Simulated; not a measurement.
# Electron–phonon scattering in Au-Pt-Au stack of (111) layers, part 2 of 3

Question: is the lattice of Au-Pt-Au stack of (111) layers stable, and if so, what are its coupling constant and resistivity?

DFT PBEsol, scalar-relativistic, plane waves, PAW.

So far: The structure; Rough relaxation.

### Step 3. Relaxation

Lattice constant and positions set the bands and the force constants, so the cell is relaxed first.

Contents of input.yaml:

```yaml
crystal:
  lattice:
    - [2.7501187448, 0.0, 0.0]
    - [-1.3750593724, 2.3816726964, 0.0]
    - [0.0, 0.0, 32.8528545601]
  atoms:
    - { symbol: Au, position: [0.0, 0.0, 0.1631731435] }
    - { symbol: Pt, position: [0.3333333333, 0.6666666667, 0.2363026015] }
    - { symbol: Au, position: [0.6666666667, 0.3333333333, 0.3094320595] }
  periodic: [true, true, false]
kpoints:
  mp_grid: { grid: [12, 12, 1] }
hamiltonian:
  xc: pbesol
scf:
  occupations: { method: gaussian, width: 0.1 }
output:
  forces: true
  stress: true
  eigenvalues: true
  write_density: true
  write_potential: true
  elf: true
  volumetric_format: npy
relax:
  adjacent_minimum: "off"
  f_tol: 0.005
  max_steps: 80
  cell: { stress_2d_tol: 0.02 }
```

On the command line:

```bash
> dft run input.yaml --threads 4 --pin off --max-ram 16384MiB --backend cpu --events-out ev --progress --plain --runs-dir out
```

Numbers of over 12 decimals in the logs are rounded to 6 here.

The program printed:

```text
[the first part of the log is left out]
  E_vpaw       = -1018.619143  (= ΣTr[D̂ρ^β])
  E_aug_tail   = 0.002931  (compensation charges beyond the density's cutoff)
  E_ewald      = 119626.714471
  E_core_change = 0.905939  (= ΣΔE_core)
  E_smearing   = -0.008125  (= −TS)
  E_closure    = -0.000000  (closes the sum)
  Σ components = -38397.119454   (vs F -38397.119454, Δ=0.00e0)
--- Forces (eV/Å), atoms counted from 1 ---
  atom   1  Au     0.00000000     0.00000000     0.00006053
  atom   2  Pt     0.00000000     0.00000000     0.00000000
  atom   3  Au     0.00000000    -0.00000000    -0.00006053
  max |Σ_I F_I| component: 4.63e-18 eV/Å
--- 2D stress c σ (N/m, compression-positive) ---
        0.000172       0.000000       0.000000
        0.000000       0.000172      -0.000000
        0.000000      -0.000000       0.000000
  P = ½ c Tr σ = 0.0002 N/m
--- Band table (eV; the first three rows and the last of 19) ---
[...]
° read free of the cell's end (the report's vacuum.weakly_bound_levels)
--- Relaxed structure (5 steps of the walk, 4 accepted, 1 SCFs on fresh bases) ---
[...]
cell:  # Å, volume = 214.7049 Å³
    - [2.747066, 0.0, 0]
    - [-1.373533, 2.379029, 0]
    - [0, 0, 32.8528545601]
  atoms:
    - { symbol: Au, position: [-4.537151761456102e-19, 0, 0.162660] }
    - { symbol: Pt, position: [0.333333, 0.666667, 0.2363026015] }
    - { symbol: Au, position: [0.666667, 0.333333, 0.309945] }
```

Wall time 17 s (4 threads of Arm Neoverse V2, shared host); peak memory 0.6 GiB; 65 s of CPU time.

Relaxation path:

```csv
step,energy less that of the first step (eV),largest force component (eV/Å),volume (Å³)
1,0.0000,0.0687,215.18
2,0.0013,0.1034,215.04
3,-0.0011,0.0011,214.51
4,-0.0011,0.0033,214.80
5,-0.0012,0.0001,214.70
6,-0.0011,0.0001,214.70
```

The log counts 1 steps on a newly chosen plane-wave basis, not all of them marked here; energy and pressure can jump at such steps. Relaxation step 2 was tried and not accepted.

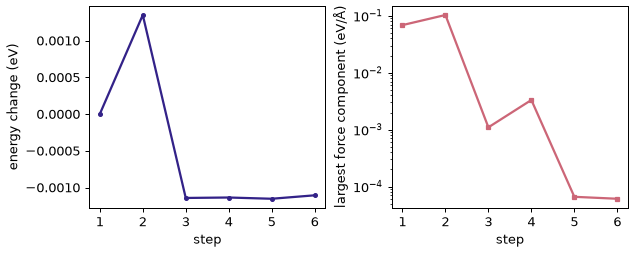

Energy and largest force along the relaxation.

```csv
cell as run,before,after,change
a (Å),2.750,2.747,-0.1 %
b (Å),2.750,2.747,-0.1 %
```

The atoms that moved most (Å, along periodic axes as changes of fractional coordinates times the final cell, across vacuum about the mean position):

```csv
atom,dx,dy,dz,length
Au1,0.000,0.000,-0.017,0.017
Au3,0.000,0.000,0.017,0.017
```

The relaxed structure:

```xyz
3
Lattice="2.7471 0.0000 0.0000 -1.3735 2.3790 0.0000 0.0000 0.0000 32.8529" Properties=species:S:1:pos:R:3
Au    0.0000    0.0000    5.3438
Pt    0.0000    1.5860    7.7632
Au    1.3735    0.7930   10.1826
```

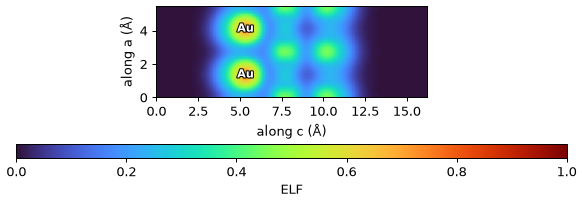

ELF in the ca plane at fractional y = 0.000, with atoms of Au within 0.2 Å of it. It is the smooth field of the valence electrons, not physical close to the nuclei. The map starts off the cell's origin, so that atoms lie inside it. The far vacuum is left out of the map.

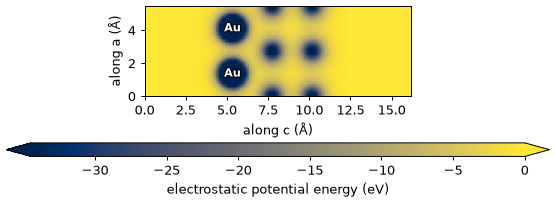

Electrostatic potential energy in the ca plane at fractional y = 0.000, with atoms of Au within 0.2 Å of it. With pseudopotentials it is smooth inside the atoms' cores, unlike the true potential. The map starts off the cell's origin, so that atoms lie inside it. The far vacuum is left out of the map.

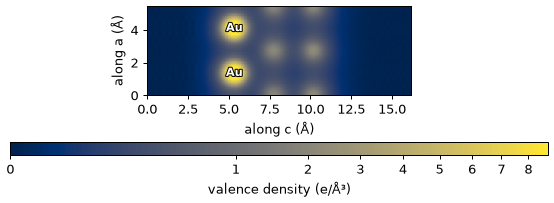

Valence density in the ca plane at fractional y = 0.000, with atoms of Au within 0.2 Å of it. It is the smooth field of the valence electrons, not physical close to the nuclei. The map starts off the cell's origin, so that atoms lie inside it. The colour scale is stretched toward low values. The far vacuum is left out of the map.

The relaxation ends with a largest force component of 6.1e-5 eV/Å.

### Step 4. Tight relaxation

No force is left; the cell is relaxed once more with another smearing and tight thresholds.

Contents of input.yaml:

```yaml
crystal:
  lattice:
    - [2.7470660351, 0.0, 0.0]
    - [-1.3735330175, 2.3790289722, 0.0]
    - [0.0, 0.0, 32.8528545601]
  atoms:
    - { symbol: Au, position: [0.0, 0.0, 0.1626599955] }
    - { symbol: Pt, position: [0.3333333333, 0.6666666667, 0.2363026015] }
    - { symbol: Au, position: [0.6666666667, 0.3333333333, 0.3099452075] }
  periodic: [true, true, false]
kpoints:
  mp_grid: { grid: [12, 12, 1] }
hamiltonian:
  xc: pbesol
scf:
  occupations: { method: methfessel_paxton, width: 0.2 }
output:
  forces: true
  stress: true
  eigenvalues: true
relax:
  adjacent_minimum: "off"
  f_tol: 0.001
  max_steps: 60
  cell: { stress_2d_tol: 0.002 }
```

The program printed:

```text
[the first part of the log is left out]
  E_vpaw       = -1018.626345  (= ΣTr[D̂ρ^β])
  E_aug_tail   = 0.002931  (compensation charges beyond the density's cutoff)
  E_ewald      = 119619.873194
  E_core_change = 0.905939  (= ΣΔE_core)
  E_smearing   = -0.001681  (= −TS)
  E_closure    = -0.000000  (closes the sum)
  Σ components = -38397.116137   (vs F -38397.116137, Δ=0.00e0)
[...]
--- 2D stress c σ (N/m, compression-positive) ---
       -0.000138      -0.000000       0.000000
       -0.000000      -0.000138       0.000000
        0.000000       0.000000      -0.000000
  P = ½ c Tr σ = -0.0001 N/m
--- Band table (eV; the first three rows and the last of 19) ---
[...]
° read free of the cell's end (the report's vacuum.weakly_bound_levels)
--- Relaxed structure (5 steps of the walk, 4 accepted, 1 SCFs on fresh bases) ---
[...]
cell:  # Å, volume = 214.7378 Å³
    - [2.747277, -2.886980921256784e-11, 0]
    - [-1.373638, 2.379212, 0]
    - [0, 0, 32.8528545601]
  atoms:
    - { symbol: Au, position: [0, 0, 0.162679] }
    - { symbol: Pt, position: [0.333333, 0.666667, 0.236303] }
    - { symbol: Au, position: [0.666667, 0.333333, 0.309926] }
```

Elapsed: 15 s, on 4 threads; peak memory 0.6 GiB; 56 s of CPU time.

Little changed from the start: no atom moved by 0.005 Å and no cell edge by 0.1 %.

### Step 5. Phonons by linear response: q 2×2×1, k 6×6×1

Couplings are defined for a stable lattice alone, so phonons come first.

Contents of input.yaml:

```yaml
crystal:
  lattice:
    - [2.7472768566, 0.0, 0.0]
    - [-1.3736384283, 2.379211549, 0.0]
    - [0.0, 0.0, 32.8528545601]
  atoms:
    - { symbol: Au, position: [0.0, 0.0, 0.1626794589] }
    - { symbol: Pt, position: [0.3333333333, 0.6666666667, 0.2363026015] }
    - { symbol: Au, position: [0.6666666667, 0.3333333333, 0.3099257441] }
  periodic: [true, true, false]
kpoints:
  mp_grid: { grid: [6, 6, 1] }
hamiltonian:
  xc: pbesol
scf:
  occupations: { method: methfessel_paxton, width: 0.2 }
output:
  eigenvalues: true
phonons:
  method: dfpt
  qmesh: [2, 2, 1]
  temperatures: { t_max: 1000, t_step: 50 }
  qpath:
    path:
      - [0.0, 0.0, 0.0]
      - [0.5, 0.0, 0.0]
      - [0.33333333, 0.33333333, 0.0]
      - [0.0, 0.0, 0.0]
    npoints: 10
```

The program printed:

```text
Warning: crystal.symmetry: narrowed to the stabiliser of the run's FFT grids — unitary ops 12 → 6. A phonons.method: dfpt run fills in the rows of the dynamical matrix that it does not solve by its symmetry operations, which is exact only for operations that map its FFT grids onto themselves: filled in by any other, the frequencies could depend on the order in which like atoms are typed, or, by more than the grids' own error, on where the crystal sits among the grids' points. Excluded: 6 operations. The run can therefore solve more perturbations, solve them on more k-points, or both, and cost more. [rest of the remark cut]
[...]
Crystal: 3 atoms, lattice volume = 214.738 Å³
Basis set: ecut = 420 eV, 4207 PW (Γ), exchange–correlation on 40×40×450 points (8 copies of the dense FFT grid, shifted against one another)
Bands: 34, of which v1, the nominal top of the filled ones, is band 28 counted from 1 (27 counted from 0)
Symmetry: 12 space group operations
k-points: 7 of 36 (irreducible under 6 space group operations, time reversal used)
[...]
SCF iter   1: F=—  HF=-38397.222370 eV  |F-HF|=—  |Δ(HF+E_count)|=         —  Δρ=3.39e-3  dr2=7.72e-2  ethr=1.77e-3  ⟨swp⟩=12.9  Hψ=1741  notcnv=0
[...]
SCF iter  14: F=-38397.219924 eV  HF=-38397.219924 eV  |F-HF|=5.09e-11  |Δ(HF+E_count)|=  8.00e-11  S|Δr|=    0.00e0  Δρ=4.10e-8  dr2=3.70e-12  ethr=1.00e-12  ⟨swp⟩=22.1  Hψ=2011  notcnv=0
SCF 1 converged in 14 iterations: F = -38397.219924 eV  dr2 = 3.70e-12
[...]
phonons: the bands overlap, so this run is a metal and interpolates without the dipole-dipole term. If the crystal is really an insulator or semiconductor, its LO-TO splitting is missing
NSCF: frozen V_eff on 7 k-points
WARN: eigensolver did not converge (k=1): 1 band(s) unlocked after 2 eigensolves, warm-restarted (20 sweeps on the last) at ethr=2.92e-12 eV (storage-precision floor; scheduled 1.00e-12 eV) (lowest unlocked band 33, counted from 0; max residual 8.72e-6 eV among the unlocked bands, 8.72e-6 eV over every band; other slots of this pass that fall short are told together in one closing line; warning suppressed until the next SCF loop or pass starts)
WARN: eigensolver did not converge in 5 slots of this pass, the one above among them; of largest residual over every band (k=3): 1 band(s) unlocked (lowest unlocked band 33, counted from 0; max residual 7.86e-5 eV among the unlocked bands, 7.86e-5 eV over every band); of lowest unlocked band (k=1): band 33
[...]
DFPT response loops at q = (0, 0, 0) (fractional): preconditioner auto → none (partly filled bands, converged f_vac=0.735); β = 0.50; Broyden in place of MSR1
[...]
SCF converged after 14 iterations
Stability not checked: this state was not tested for a lower state beside it, because cold or Methfessel-Paxton smearing, or corrected tetrahedra, fill the levels in a way that the test cannot read (fill_not_monotonic; see scf.lower_state_search)
Free energy (F): -38397.219924 eV
[...]
Internal energy: -38397.217678 eV  (E = F + TS)
E sigma→0 (E₀):  -38397.219363 eV
Entropy (-TS):   -0.002246 eV (-0.749 meV/atom)
Fermi energy:    -5.488076 eV
Step filling:    the computed levels leave a gap of 0.0919 eV = 0.5 smearing widths at the electron count; against every level under it full and every level over it empty, smearing changes F+E_penalty+E_count by -0.307 meV and its σ→0 estimate by +0.254 meV
[...]
--- Band table (eV; the first three rows and the last of 7) ---
  k-point 0: bands = [... 24 lower, -7.4749, -7.3279, -7.3279, -6.8172, -5.6107, -5.6107, -5.2202, -0.3716 (-0.3807°), ... 2 higher]
  k-point 1: bands = [... 24 lower, -8.0232, -7.7105, -7.0882, -6.4681, -5.6848, -5.4371, -2.8536, 0.2225 (0.2181°), ... 2 higher]
  k-point 2: bands = [... 24 lower, -7.2870, -6.7948, -6.3409, -5.8599, -5.5290, -3.8205, 0.0597, 1.9895 (1.9889°), ... 2 higher]
  k-point 6: bands = [... 24 lower, -6.8388, -6.8388, -5.8198, -0.7400, -0.7400, -0.2553, 1.1158, 1.4516, ... 2 higher]
  ° read free of the cell's end (the report's vacuum.weakly_bound_levels)
--- Phonons (Γ-DFPT): 6 representative perturbations + reference (Σ response iterations 28) ---
  ASR residual: 5.464e-5 → 0.000e0 eV/Å²; symmetrization residual: 2.060e-5 eV/Å²
  The last average, over the group as it would stand without the narrowing to the FFT grids, took up to 6.252e-6 eV/Å² of the zone centre's force constants
  ASR residual per site (eV/Å²): 2.80e-5 5.46e-5 4.04e-5
  Γ frequencies (cm⁻¹): 0.00 0.00 0.00 20.65 20.65 38.03 38.03 77.15 132.98
--- Phonons (arbitrary-q DFPT): 2 irreducible q on the 2×2×1 mesh ---
  q = [0.0000, 0.0000, 0.0000] (star 1, of the zone-centre solve; hermiticity 4.86e-6, symmetrization 1.79e-12, taken by the last average 7.37e-7): 0.00 0.00 0.00 20.65 20.65 38.03 38.03 77.15 132.98
  q = [0.0000, -0.5000, 0.0000] (star 3, 9 solved perturbations on 13 of 36 k-point pairs; hermiticity 1.03e-5, symmetrization 7.69e-6, taken by the last average 2.91e-6): 46.60 71.62 89.62 90.29 108.09 121.23 148.22 181.59 185.73
  sum rule: each row above includes the acoustic sum rule's correction from the zone centre's row sums; it moved no ω² by more than (0.28 cm⁻¹)²
  mesh force constants: q→R imaginary residual 1.32e-17; ASR residual 5.464e-5 → 0.000e0 eV/Å²; symmetrization residual 1.243e-14 eV/Å²
  interpolated dispersion: 31 rows × 9 modes
  density of states and harmonic sums: on the 26×26×1 q-mesh, interpolated from the force constants of a 2×2×1 supercell (no non-analytic term)
  largest difference from the sums on the solved wave vectors: F 1.03e-1 eV, S 1.65e-4 and C_V 6.20e-5 eV/K
  zero-point energy: 0.057361 eV/cell   skipped modes (ω ≤ 0): 6, of them read as no rigid motion or as one in doubt: 3 (2.663e-2 modes/cell left out, lowest -10.22 cm⁻¹)   left out of the sums: 3.45e-3 of the cell's modes: C_V's classical limit lies that fraction below 3 k_B per atom; for a crystal, a wire or a layer, F and S can be off by more, and a phonons.interpolated_qmesh denser along its periods is the remedy for the sampling
```

Elapsed: 45 s, on 4 threads; peak memory 0.88 GiB; 2.8 min of CPU time.

Reading the cycles: dr2 is the Hartree energy of the density residual (eV), the measure of convergence; HF is the Harris–Foulkes estimate of the energy, which meets the free energy F at convergence.

Numbers from this step:

```yaml
zero_point_energy: 0.05736 eV/cell
share_of_imaginary_modes_in_the_plain_interpolation_between_solved_wavevectors: 0.003
highest_frequency_solved_or_plainly_interpolated: 185.7 cm⁻¹
```

Solved on the 2×2×1 mesh alone; all other wavevectors are interpolated. Phonon branches along the path, in cm⁻¹:

```csv
point,branch 1,branch 2,branch 3,branch 4,branch 5,branch 6,branch 7,branch 8,branch 9
Γ,0,0,0,21,21,38,38,77,133
M,47,72,90,90,108,121,148,182,186
K,60,60,101,141,141,152,154,154,160
Γ,0,0,0,21,21,38,38,77,133
```

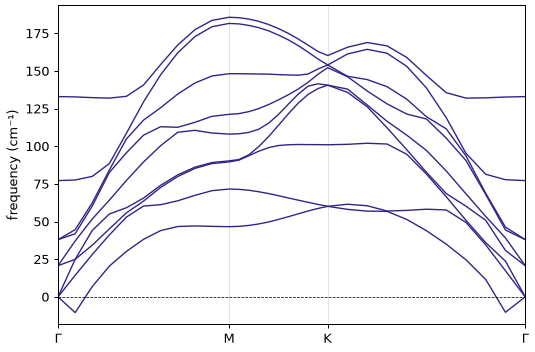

Phonon branches along the path.

Among the solved wavevectors the lowest mode, translations apart, is 20.7 cm⁻¹, so these are real on this k mesh.

(Continued in part 3 of 3.)

[Logs are printed without paths, hosts, clocks, repeated set-up lines and the standing remarks that a program may print on its own settings, such as how far it seeks lower states.]

[Hosts, paths, dates, database ids (printed as entryN), source tags and the programs' standing remarks are cut or masked in the printed files.]
